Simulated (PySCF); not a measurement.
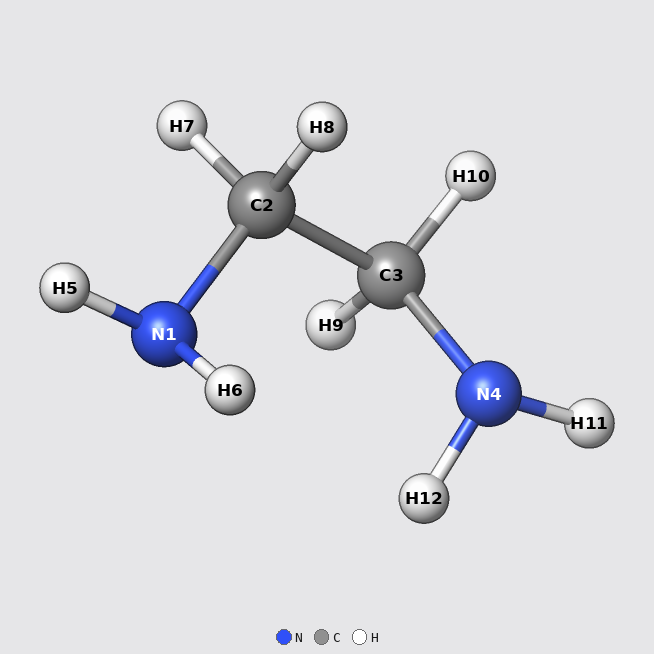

Numbered structure. The geometry was computed by an optimisation with PBE0-D3(BJ)/def2-SVP. No frequency run is at hand to confirm it as a minimum.

What are the angles N1–C2–C3, C3–C2–H8, C3–C2–H7, N1–C2–H8, N1–C2–H7, C2–N1–H5, C2–N1–H6?

```json
{"angle": "N1–C2–C3", "degrees": "110.3"}
{"angle": "C3–C2–H8", "degrees": "108.3"}
{"angle": "C3–C2–H7", "degrees": "108.6"}
{"angle": "N1–C2–H8", "degrees": "113.7"}
{"angle": "N1–C2–H7", "degrees": "108.7"}
{"angle": "C2–N1–H5", "degrees": "110.6"}
{"angle": "C2–N1–H6", "degrees": "108.8"}
```

Time and hardware: the PBE0-D3(BJ)/def2-SVP geometry optimisation behind this (12 atoms in its input) took 15 s of wall time on one thread (processor not recorded).
